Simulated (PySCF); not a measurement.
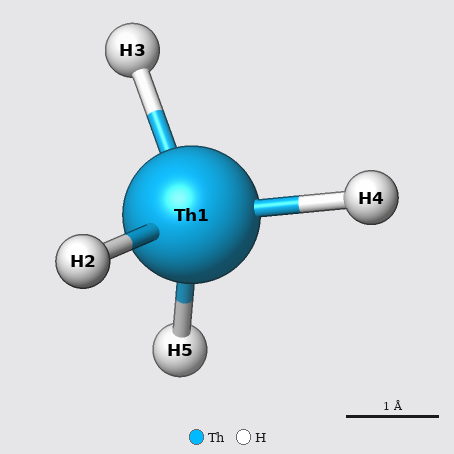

Numbered structure. Charge 0, singlet. The computed structure is the end point of a PBE0/RSC97/def2-TZVP with core potentials optimisation.

### How are the neighbours of atom 1 arranged?

Th1 has 4 neighbours (H2 at 2.06, H3 at 2.06, H4 at 2.06, H5 at 2.06 Å); the arrangement is tetrahedral.

The search tried a few shapes and spins; others may lie lower.

Timing: the calculation behind this (5 atoms in its input) took 25 s of wall time on 4 threads of Arm Neoverse V1. The host was shared with other jobs, which can slow a run.
